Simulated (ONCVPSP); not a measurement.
# Pseudopotential generation for bromine: ONCV, PBEsol

Aim: build the potential from the settings below, then test how well it stands in for the atom: other configurations, scattering, ghost states and the plane-wave cutoff that it needs.

Program: ONCVPSP 4.0.1.1 (patched build). Reference atom: PBEsol, scalar-relativistic, spherical and spin-unpolarised. All values are calculated.

**1. The atom and the settings**

The settings as typed:

- element: bromine (Br, Z = 35)
- type: optimised norm-conserving Vanderbilt (ONCV)
- frozen core: [Ne]
- valence charge: 25
- reference configuration: 3s2 3p6 3d10 4s2 4p5
- partial waves: 3s+4s: rc 0.70 bohr, ncon 4, nbas 7, qcut 15.1 1/bohr, 2 projectors; 3p+4p: rc 0.90 bohr, ncon 4, nbas 8, qcut 12.3 1/bohr, 2 projectors; 3d: rc 0.90 bohr, ncon 4, nbas 8, qcut 21 1/bohr, 3 projectors, debl 2.4 Ha
- local potential: polynomial inside 0.65 bohr (lpopt 5, dvloc0 -1 Ha)
- core correction: polynomial model core, fcfact 0.7

The nodes and maxima of the atom's own shells, from an earlier all-electron run, set the scale for the radii.

All-electron outer shells of the reference configuration (PBEsol, scalar-relativistic, ld1.x):

| shell | level (eV) | outermost node (bohr) | outermost maximum (bohr) |
| --- | --- | --- | --- |
| 2s | -1731.82 | 0.06 | 0.16 |
| 2p | -1527.86 | – | 0.13 |
| 3s | -237.63 | 0.23 | 0.48 |
| 3p | -173.26 | 0.21 | 0.48 |
| 3d | -66.71 | – | 0.43 |
| 4s | -20.13 | 0.67 | 1.41 |
| 4p | -7.85 | 0.70 | 1.66 |

**2. Generating the potential**

Br.dat reads:

```
# ATOM AND REFERENCE CONFIGURATION
# atsym  z   nc   nv     iexc    psfile
  Br 35.00    3    5  -116133      upf
#
#   n    l    f
    1    0    2.00
    2    0    2.00
    2    1    6.00
    3    0    2.00
    3    1    6.00
    3    2   10.00
    4    0    2.00
    4    1    5.00
#
# PSEUDOPOTENTIAL AND OPTIMIZATION
# lmax
    2
#
#   l,   rc,      ep,       ncon, nbas, qcut
    0    0.70    0.00    4    7   15.10
    1    0.90    0.00    4    8   12.30
    2    0.90    0.00    4    8   21.00
#
# LOCAL POTENTIAL
# lloc, lpopt,  rc(5),   dvloc0
    4    5    0.65   -1.00
#
# VANDERBILT-KLEINMAN-BYLANDER PROJECTORs
# l, nproj, debl
    0    2    1.90
    1    2    3.60
    2    3    2.40
#
# MODEL CORE CHARGE
# icmod, fcfact, rcfact
    1    0.70    0.00
#
# LOG DERIVATIVE ANALYSIS
# epsh1, epsh2, depsh
  -10.00    5.00    0.04
#
# OUTPUT GRID
# rlmax, drl
    6.00    0.01
#
# TEST CONFIGURATIONS
# ncnf
    4
# nvcnf
#   n    l    f
    5
    3    0    2.00
    3    1    6.00
    3    2   10.00
    4    0    2.00
    4    1    4.00
#
    5
    3    0    2.00
    3    1    6.00
    3    2   10.00
    4    0    2.00
    4    1    3.00
#
    5
    3    0    2.00
    3    1    6.00
    3    2   10.00
    4    0    2.00
    4    1    2.00
#
    5
    3    0    2.00
    3    1    6.00
    3    2    9.00
    4    0    2.00
    4    1    6.00
#
```

Command:

```
$ oncvpsp.x < Br.dat > Br.out
```

Output in Br.out (without the consistency checks and plot data):

```text
ONCVPSP  (Optimized Norm-Conservinng Vanderbilt PSeudopotential)
scalar-relativistic version 4.0.1.1, modified

#   n    l    f        energy (Ha)
    1    0    2.00    -4.8906025E+02
    2    0    2.00    -6.3643278E+01
    2    1    6.00    -5.6147696E+01
    3    0    2.00    -8.7328206E+00
    3    1    6.00    -6.3670451E+00
    3    2   10.00    -2.4516411E+00
    4    0    2.00    -7.3990576E-01
    4    1    5.00    -2.8867542E-01

Reference configufation results
  iterations    24
  all-electron total energy (Ha)   -2.60468926D+03

Begin loop to  construct optimized pseudo wave functions
and semi-local pseudopoentials for all angular momenta

Calculating optimized projector #   1

 for l=   0

    Fraction of norm inside rc  0.791514
    Optimizing pswf for qcut=  15.08 a_B^-1,  ecut= 113.68 Ha
    Residual kinetic energy error=  2.51D-04 Ha

    Energy error per electron        Cutoff
         Ha          eV             Ha
         0.01000     0.27211       85.60
         0.00100     0.02721      102.63
         0.00010     0.00272      163.16
         0.00001     0.00027      270.14

Calculating optimized projector #   2

 for l=   0

    Fraction of norm inside rc  0.047798
    Optimizing pswf for qcut=  15.08 a_B^-1,  ecut= 113.68 Ha
    Residual kinetic energy error=  9.27D-05 Ha

    Energy error per electron        Cutoff
         Ha          eV             Ha
         0.01000     0.27211       72.64
         0.00100     0.02721       94.77
         0.00010     0.00272      112.77
         0.00001     0.00027      188.28

Calculating optimized projector #   1

 for l=   1

    Fraction of norm inside rc  0.921337
    Optimizing pswf for qcut=  12.28 a_B^-1,  ecut=  75.46 Ha
    Residual kinetic energy error=  2.04D-04 Ha

    Energy error per electron        Cutoff
         Ha          eV             Ha
         0.01000     0.27211       56.27
         0.00100     0.02721       67.89
         0.00010     0.00272       98.54
         0.00001     0.00027      242.67

Calculating optimized projector #   2

 for l=   1

    Fraction of norm inside rc  0.039286
    Optimizing pswf for qcut=  12.28 a_B^-1,  ecut=  75.46 Ha
    Residual kinetic energy error=  3.95D-05 Ha

    Energy error per electron        Cutoff
         Ha          eV             Ha
         0.01000     0.27211       45.52
         0.00100     0.02721       59.74
         0.00010     0.00272       71.22
         0.00001     0.00027      100.02

WARNING wellstate: negative energy specified for n= 4 l=  2
WARNING scattering state with energy  0.25000000
WARNING will be used for the first projector

   Wellstate for l =  2  n =  4
     eigenvalue =   0.2500
     asymptotic potential =   0.7500
     half-point radius =  6.0128

   Wellstate for l =  2  n =  5
     eigenvalue =   2.6500
     asymptotic potential =   3.1500
     half-point radius =  2.6592

Calculating optimized projector #   1

 for l=   2

    Fraction of norm inside rc  0.867507
    Optimizing pswf for qcut=  21.00 a_B^-1,  ecut= 220.50 Ha
    Residual kinetic energy error=  2.46D-08 Ha

    Energy error per electron        Cutoff
         Ha          eV             Ha
         0.01000     0.27211      132.31
         0.00100     0.02721      154.87
         0.00010     0.00272      174.53
         0.00001     0.00027      190.15

Calculating optimized projector #   2

 for l=   2

    Fraction of norm inside rc  0.013208
    Optimizing pswf for qcut=  21.00 a_B^-1,  ecut= 220.50 Ha
    Residual kinetic energy error=  3.02D-09 Ha

    Energy error per electron        Cutoff
         Ha          eV             Ha
         0.01000     0.27211       91.51
         0.00100     0.02721      123.90
         0.00010     0.00272      150.34
         0.00001     0.00027      172.21

Calculating optimized projector #   3

 for l=   2

    Fraction of norm inside rc  0.042332
    Optimizing pswf for qcut=  21.00 a_B^-1,  ecut= 220.50 Ha
    Residual kinetic energy error=  4.16D-08 Ha

    Energy error per electron        Cutoff
         Ha          eV             Ha
         0.01000     0.27211      115.59
         0.00100     0.02721      145.64
         0.00010     0.00272      169.53
         0.00001     0.00027      188.88

Construct Vanderbilt / Kleinmman-Bylander projectors

B matrix Hermiticity error, ll=   0
   1   2    2.2949E-03

  Orthonormal projector coefficients  4.2589E+01  5.0547E+00

B matrix Hermiticity error, ll=   1
   1   2    1.1910E-03

  Orthonormal projector coefficients  1.4116E+01  3.0717E+00

B matrix Hermiticity error, ll=   2
   1   2    2.6119E-04
   1   3   -8.5877E-04
   2   3    6.8248E-05

  Orthonormal projector coefficients -2.8935E+01 -1.2451E+01 -2.2843E+00

Model core correction analysis
  based on d2Exc/dn_idn_j

d2excae - all-electron derivatives

   -4.938231D-02   -4.659963D-02   -3.915827D-02   -2.551749D-03
   -1.616237D-03
   -4.667672D-02   -4.565742D-02   -3.852377D-02   -2.415424D-03
   -1.618732D-03
   -3.941578D-02   -3.872193D-02   -3.883585D-02   -2.187517D-03
   -1.434711D-03
   -3.142403D-03   -3.058551D-03   -2.817375D-03   -2.820133D-04
   -1.457129D-04
   -1.879595D-03   -1.908164D-03   -1.724505D-03   -1.662867D-04
   -1.017200D-04

d2excps - pseudofunction derivatives with no core correction

   -4.949189D-02   -4.800082D-02   -4.487474D-02   -2.731319D-03
   -1.826522D-03
   -4.807779D-02   -4.669479D-02   -4.371641D-02   -2.665827D-03
   -1.763203D-03
   -4.513197D-02   -4.391438D-02   -4.191003D-02   -2.629167D-03
   -1.714567D-03
   -3.321749D-03   -3.308816D-03   -3.258909D-03   -3.093009D-04
   -1.718621D-04
   -2.089759D-03   -2.052551D-03   -2.004284D-03   -1.924338D-04
   -1.161590D-04

rms 2nd derivative error    2.320446E-03

Polynomial model core charge

d2excps - pseudofunction derivatives with core correction

   -4.684105D-02   -4.530263D-02   -4.295773D-02   -2.393208D-03
   -1.596140D-03
   -4.537965D-02   -4.400709D-02   -4.174529D-02   -2.324606D-03
   -1.535882D-03
   -4.321493D-02   -4.194323D-02   -4.027066D-02   -2.391667D-03
   -1.552163D-03
   -2.983624D-03   -2.967564D-03   -3.021382D-03   -2.671463D-04
   -1.432213D-04
   -1.859367D-03   -1.825213D-03   -1.841867D-03   -1.637923D-04
   -9.717000D-05

rms 2nd derivative error    1.605265E-03

Pseudoatom total energy -411.900668

Diagnostic tests using Vanderbilt-Kleinman-Bylander pseudopotentials
  1 or more projectors used as specified by nproj input data

   l    rcore       rmatch      e in        delta e   norm test  slope test

   0   0.7028378   0.7241775  -8.7328206  -0.0000917   1.0003887   1.0004487
   0   0.7028378   0.7241775  -0.7399058   0.0000865   1.0002811   1.0002218

   1   0.9035877   0.9310226  -6.3670451   0.0001610   1.0003007   1.0003389
   1   0.9035877   0.9310226  -0.2886754   0.0000574   1.0002179   1.0001337

   2   0.9035877   0.9310226  -2.4516411  -0.0000854   1.0003028   1.0003370
   2   0.9035877   0.9310226   0.2500000   0.0000034   1.0005503   1.0005503
   2   0.9035877   0.9310226   2.6500000   0.0001033   1.0006096   1.0006096

 Testing for bound ghosts
   n   l    E NL Schr. Eq   E Basis Diag.   E Cutoff

   1   0       -8.732912       -8.732717    381.95
   2   0       -0.739819       -0.043431    381.95

   2   1       -6.366884       -6.366872    372.38
   3   1       -0.288618        0.045872    372.38

   3   2       -2.451726       -2.451188    543.78

 Testing for highly-localized positive-energy ghosts
       l    <radius>/rc     E Basis Diag.   E Cutoff

       0        0.990133       49.419093    381.95  WARNING - GHOST(+)

Test configuration 0

   n   l     f        eae           eps        diff
   1   0  2.0000 -489.06024885
   2   0  2.0000  -63.64327771
   2   1  6.0000  -56.14769648
   3   0  2.0000   -8.73282064   -8.73291230   -9.17D-05
   3   1  6.0000   -6.36704511   -6.36688407    1.61D-04
   3   2 10.0000   -2.45164107   -2.45172642   -8.54D-05
   4   0  2.0000   -0.73990576   -0.73981928    8.65D-05
   4   1  5.0000   -0.28867542   -0.28861807    5.74D-05

    Total energies and differences
      AE_ref= -2.60468926D+03  AE_tst= -2.60468926D+03  dif=  0.00D+00
      PS_ref= -4.11900668D+02  PS_tst= -4.11900668D+02  dif=  2.27D-12
      PSP excitation error= -2.27D-12

Test configuration 1

   n   l     f        eae           eps        diff
   1   0  2.0000 -489.47823197
   2   0  2.0000  -64.05788341
   2   1  6.0000  -56.56275447
   3   0  2.0000   -9.14512618   -9.14521987   -9.37D-05
   3   1  6.0000   -6.77925783   -6.77906157    1.96D-04
   3   2 10.0000   -2.86325146   -2.86333684   -8.54D-05
   4   0  2.0000   -1.11729592   -1.11718632    1.10D-04
   4   1  4.0000   -0.64219935   -0.64211493    8.44D-05

    Total energies and differences
      AE_ref= -2.60468926D+03  AE_tst= -2.60422792D+03  dif=  4.61D-01
      PS_ref= -4.11900668D+02  PS_tst= -4.11439320D+02  dif=  4.61D-01
      PSP excitation error= -9.22D-06

Test configuration 2

   n   l     f        eae           eps        diff
   1   0  2.0000 -489.96371858
   2   0  2.0000  -64.53685377
   2   1  6.0000  -57.04257011
   3   0  2.0000   -9.61954178   -9.61967712   -1.35D-04
   3   1  6.0000   -7.25346493   -7.25324081    2.24D-04
   3   2 10.0000   -3.33630367   -3.33641879   -1.15D-04
   4   0  2.0000   -1.53830252   -1.53817530    1.27D-04
   4   1  3.0000   -1.03794256   -1.03783256    1.10D-04

    Total energies and differences
      AE_ref= -2.60468926D+03  AE_tst= -2.60339109D+03  dif=  1.30D+00
      PS_ref= -4.11900668D+02  PS_tst= -4.10602439D+02  dif=  1.30D+00
      PSP excitation error= -5.57D-05

Test configuration 3

   n   l     f        eae           eps        diff
   1   0  2.0000 -490.50774223
   2   0  2.0000  -65.07078415
   2   1  6.0000  -57.57779104
   3   0  2.0000  -10.14628058  -10.14650399   -2.23D-04
   3   1  6.0000   -7.77985636   -7.77961424    2.42D-04
   3   2 10.0000   -3.86092786   -3.86110456   -1.77D-04
   4   0  2.0000   -1.99335586   -1.99321734    1.39D-04
   4   1  2.0000   -1.46711913   -1.46698484    1.34D-04

    Total energies and differences
      AE_ref= -2.60468926D+03  AE_tst= -2.60214127D+03  dif=  2.55D+00
      PS_ref= -4.11900668D+02  PS_tst= -4.09352529D+02  dif=  2.55D+00
      PSP excitation error= -1.45D-04

Test configuration 4

   n   l     f        eae           eps        diff
   1   0  2.0000 -489.61738685
   2   0  2.0000  -64.26236622
   2   1  6.0000  -56.76229514
   3   0  2.0000   -9.20034057   -9.20025608    8.45D-05
   3   1  6.0000   -6.82636935   -6.82528090    1.09D-03
   3   2  9.0000   -2.90507926   -2.89492723    1.02D-02
   4   0  2.0000   -0.82170909   -0.82171344   -4.35D-06
   4   1  6.0000   -0.33645244   -0.33638366    6.88D-05

    Total energies and differences
      AE_ref= -2.60468926D+03  AE_tst= -2.60232574D+03  dif=  2.36D+00
      PS_ref= -4.11900668D+02  PS_tst= -4.09540992D+02  dif=  2.36D+00
      PSP excitation error=  3.85D-03
```

Run time: 7.4 s. Hardware: 1 thread of Neoverse-N1, shared host.

The projector energies used in the d channel were -2.452, 0.250, 2.650 Ha; the program set a typed value aside.

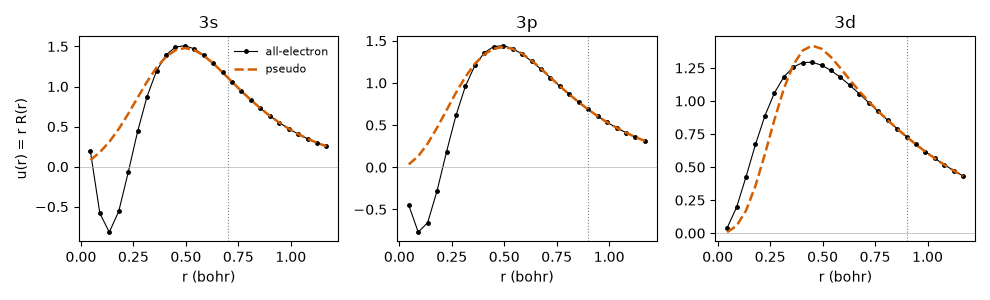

All-electron and pseudo partial waves (3s, 3p, 3d), with the matching radii dotted. The curves join 26 sampled radii, too few to resolve the innermost nodes.

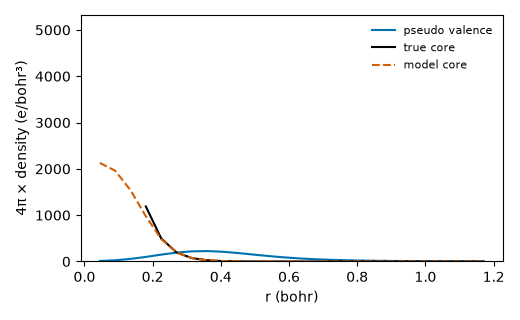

Valence density, true core and model core. The true core is left out near the nucleus, where the program caps it.

**3. Transferability, from the output's test configurations**

Energies count from the reference configuration 3s2 3p6 3d10 4s2 4p5; the error is all-electron less pseudo.

```csv
valence configuration,charge,ΔE all-electron (eV),error AE − PS (meV)
3s2 3p6 3d10 4s2 4p4,+1,12.554,-0.3
3s2 3p6 3d10 4s2 4p3,+2,35.325,-1.5
3s2 3p6 3d10 4s2 4p2,+3,69.334,-3.9
3s2 3p6 3d9 4s2 4p6,0,64.315,+105
```

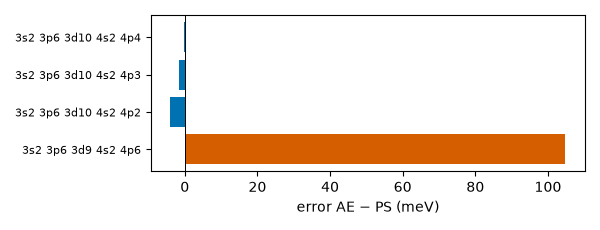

Error of the potential in each test configuration.

**4. Logarithmic derivatives**

Taken from the files of the generation run. The phase is arctan(r·R′/R) of the radial function R, unwrapped, with energies in Ha. A pole is an energy at which the radial function vanishes at the test radius. The pseudo phase is shifted by a multiple of π to meet the all-electron one at the reference energy. Levels narrower than the energy grid can be missing from the poles. The last column is the largest difference on the grid between −0.5 and +0.5 Ha.

| channel | radius (bohr) | reference (Ha) | poles AE | poles PS | window around the reference with phases within 0.05 rad (Ha) | largest difference near zero (rad) |
| --- | --- | --- | --- | --- | --- | --- |
| s | 0.71 | -0.74 | -2.76 | -2.76 | the whole range | 0.000 |
| p | 0.91 | -0.29 | -4.81 | -4.81 | the whole range | 0.000 |
| d | 0.91 | -2.45 | -0.92 | -0.92 | the whole range | 0.000 |

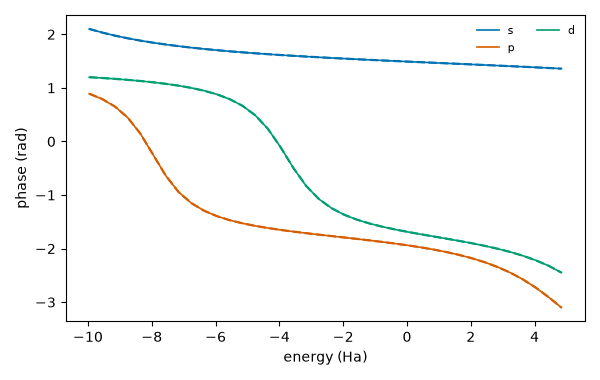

All-electron (solid) and pseudo (dashed) phases against energy.

**5. Convergence and ghost test**

Read off the output, the cutoffs (Ha) at which the residual kinetic energy of the hardest occupied pseudo-wave falls to 1 and 0.1 mHa per electron: 155 Ha and 175 Ha.

The program's own ghost test: no bound ghost flagged; GHOST(+) flagged for s at 1344.8 eV.

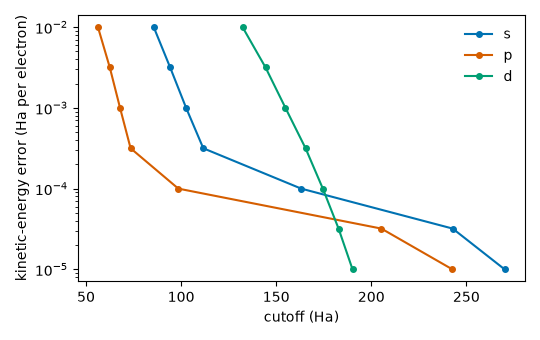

Convergence profile of the first projector's wave in each channel.

**6. Results**

| quantity | value |
| --- | --- |
| cutoffs for 1 and 0.1 mHa per electron, occupied waves | 155 Ha and 175 Ha |
| bound ghosts | none found |
| GHOST(+) flags | s at 1345 eV |
| largest test error (AE − PS) | +105 meV, for 3s2 3p6 3d9 4s2 4p6 |
| largest phase difference near zero energy, channels read | 0.000 rad |
| rms error of d²Exc/dn², without and with the model core | 2.32 and 1.61 mHa |
| projector energies reset by the program | d: -2.452, 0.250, 2.650 Ha |

The worst unpolarised test, 3s2 3p6 3d9 4s2 4p6, is off by 105 meV on 64.3 eV; by total energies transferability rates as fair for so large an energy. That test lies far up in energy; among those under 40 eV, nearer to bonding, the largest error is 1.5 meV. By its cutoff, 155 Ha for the looser tolerance, it is very hard. At the looser tolerance the 3d wave is the slowest; 3s needs 103 Ha. The program's ghost test flags no bound state. Near zero energy the phases of the channels with partial waves agree within 0.001 rad. The program also flags highly localised states, GHOST(+) (s). All of this concerns the isolated atom, not yet a solid.
